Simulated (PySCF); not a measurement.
**C2H4F2O: one change and its effect**

System: C2H4F2O, SMILES OCC(F)F.
Method of run A: GIAO PBE0/6-31G NMR shielding, non-relativistic, gas phase (PySCF 2.14.0).

The geometry comes from this level: PBE0-D3(BJ)/def2-SVP. Text and figures count atoms from 1; the logs count them from 0 in places.

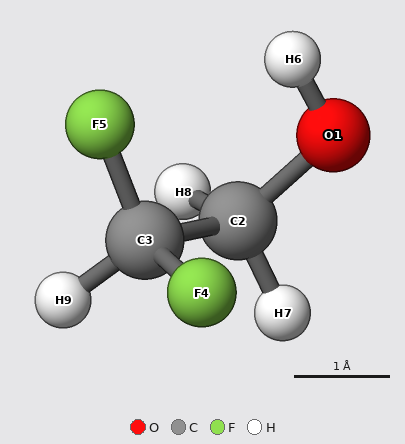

Figure 1. The structure (ball-and-stick view, seen at a tilt; atoms are numbered from 1 in the order of the input). Bond lengths as drawn: C–C 1.51 Å, C–F 1.35 to 1.36 Å, C–H 1.10 to 1.11 Å, C–O 1.39 Å and H–O 0.96 Å.

## Input, run A
```
{"job": {"kind": "nmr", "xc": "PBE0", "basis": "6-31G", "pop": true}, "charge": 0, "multiplicity": 1}
O      0.316688     1.498386     0.418575
C      0.688714     0.223797     0.007855
C     -0.483269    -0.729901    -0.013728
F     -0.989953    -0.910245     1.221241
F     -1.466338    -0.181201    -0.780023
H     -0.429916     1.770074    -0.128652
H      1.439350    -0.161940     0.714939
H      1.149741     0.207855    -1.001673
H     -0.225004    -1.716811    -0.438532
```

The first line tells a small driver script what to run in PySCF; the rest is the geometry in Å.

Hardware: 1 CPU thread, shared host.

## Output (run A)
```
coarse grid: 7912 points
cycle   1  E = -352.9154282203  dE =  7.771e-01  |g| = 8.621e-01  |ddm| = 2.679e+00
cycle   2  E = -352.7514429724  dE =  1.640e-01  |g| = 1.311e+00  |ddm| = 1.833e+00
cycle   3  E = -353.0602277434  dE = -3.088e-01  |g| = 3.584e-02  |ddm| = 1.135e+00
cycle   4  E = -353.0603809490  dE = -1.532e-04  |g| = 2.707e-02  |ddm| = 5.410e-02
cycle   5  E = -353.0605397297  dE = -1.588e-04  |g| = 3.991e-03  |ddm| = 2.309e-02
cycle   6  E = -353.0605424137  dE = -2.684e-06  |g| = 1.627e-03  |ddm| = 4.872e-03
final grid: 78320 points
cycle   7  E = -353.0470732965  dE = -1.358e-05  |g| = 7.598e-03  |ddm| = 1.590e-02
cycle   8  E = -353.0470621134  dE =  1.118e-05  |g| = 1.096e-02  |ddm| = 1.415e-02
cycle   9  E = -353.0470846230  dE = -2.251e-05  |g| = 4.012e-04  |ddm| = 8.355e-03
cycle  10  E = -353.0470846604  dE = -3.743e-08  |g| = 8.616e-05  |ddm| = 4.760e-04
cycle  11  E = -353.0470846618  dE = -1.408e-09  |g| = 4.753e-05  |ddm| = 1.166e-04
cycle  12  E = -353.0470846622  dE = -3.657e-10  |g| = 4.556e-06  |ddm| = 3.654e-05
converged SCF energy = -353.0470846622

GIAO shielding tensors (ppm)
atom      isotropic    diamagn.    paramagn.     s11        s22        s33       span
  0 O      328.419     388.958     -60.539    283.100    324.865    377.292     94.192
  1 C      137.844     243.382    -105.538    120.316    130.655    162.561     42.245
  2 C       84.123     239.086    -154.963     62.136     86.781    103.453     41.317
  3 F      325.864     471.626    -145.762    221.540    334.089    421.964    200.424
  4 F      341.744     473.074    -131.329    229.042    349.852    446.338    217.296
  5 H       32.137      29.490       2.648     22.572     31.186     42.655     20.083
  6 H       28.693      27.798       0.895     25.301     27.456     33.321      8.021
  7 H       28.871      28.177       0.694     24.836     27.740     34.037      9.201
  8 H       26.910      27.219      -0.309     23.989     25.648     31.092      7.103
```

For run B the input was changed thus:
```diff
-"basis": "6-31G"
+"basis": "STO-3G"
```

How does run B compare with run A?

The total energy of run B is 2991.3 kcal/mol higher, which measures the change of settings and not a stability. The HOMO goes from −8.15 to −4.27 eV. The LUMO goes from 2.11 to 8.42 eV. The dipole moment goes from 2.63 to 1.42 D. Of all shieldings, the largest change is that of F4, by +95.5 ppm. The SCF takes 11 iterations against 12. The basis functions go from 53 to 29.

## Output (run B)
```
coarse grid: 7912 points
cycle   1  E = -348.1570474189  dE =  8.227e-01  |g| = 6.939e-01  |ddm| = 3.669e+00
cycle   2  E = -348.1524586206  dE =  4.589e-03  |g| = 7.731e-01  |ddm| = 1.929e+00
cycle   3  E = -348.3208053210  dE = -1.683e-01  |g| = 2.796e-02  |ddm| = 9.987e-01
cycle   4  E = -348.3210387976  dE = -2.335e-04  |g| = 1.337e-02  |ddm| = 6.297e-02
cycle   5  E = -348.3210955321  dE = -5.673e-05  |g| = 1.809e-03  |ddm| = 2.060e-02
cycle   6  E = -348.3210965736  dE = -1.041e-06  |g| = 4.138e-04  |ddm| = 3.097e-03
final grid: 78320 points
cycle   7  E = -348.2800807182  dE = -6.562e-06  |g| = 4.302e-03  |ddm| = 1.331e-02
cycle   8  E = -348.2800810155  dE = -2.973e-07  |g| = 4.184e-03  |ddm| = 1.047e-02
cycle   9  E = -348.2800860959  dE = -5.080e-06  |g| = 7.481e-05  |ddm| = 5.230e-03
cycle  10  E = -348.2800860976  dE = -1.748e-09  |g| = 3.160e-05  |ddm| = 1.567e-04
cycle  11  E = -348.2800860980  dE = -3.374e-10  |g| = 4.020e-06  |ddm| = 5.113e-05
converged SCF energy = -348.2800860980

GIAO shielding tensors (ppm)
atom      isotropic    diamagn.    paramagn.     s11        s22        s33       span
  0 O      358.523     373.306     -14.782    309.771    352.818    412.980    103.209
  1 C      186.777     247.303     -60.525    168.986    174.861    216.485     47.499
  2 C      151.143     251.163    -100.020    116.725    155.333    181.371     64.646
  3 F      421.364     453.662     -32.298    370.414    412.451    481.227    110.814
  4 F      430.333     455.033     -24.700    385.795    413.024    492.181    106.386
  5 H       34.334      29.928       4.407     24.829     33.839     44.336     19.507
  6 H       30.477      29.849       0.628     26.168     27.940     37.325     11.157
  7 H       30.822      30.385       0.438     26.360     28.284     37.823     11.463
  8 H       29.699      29.892      -0.193     26.429     27.211     35.458      9.029
```

## The two runs side by side

| quantity | run A | run B |
| --- | --- | --- |
| outcome | converged | converged |
| total energy (hartree) | −353.047085 | −348.280086 |
| HOMO (eV) | −8.15 | −4.27 |
| LUMO (eV) | 2.11 | 8.42 |
| dipole moment (D) | 2.63 | 1.42 |
| shielding of O1 (ppm) | 328.4 | 358.5 |
| shielding of C2 (ppm) | 137.8 | 186.8 |
| shielding of C3 (ppm) | 84.1 | 151.1 |
| shielding of F4 (ppm) | 325.9 | 421.4 |
| shielding of F5 (ppm) | 341.7 | 430.3 |
| shielding of H6 (ppm) | 32.1 | 34.3 |
| shielding of H9 (ppm) | 26.9 | 29.7 |
| SCF iterations | 12 | 11 |
| basis functions | 53 | 29 |
| wall time (shared host) | 5.8 s | 3 s |
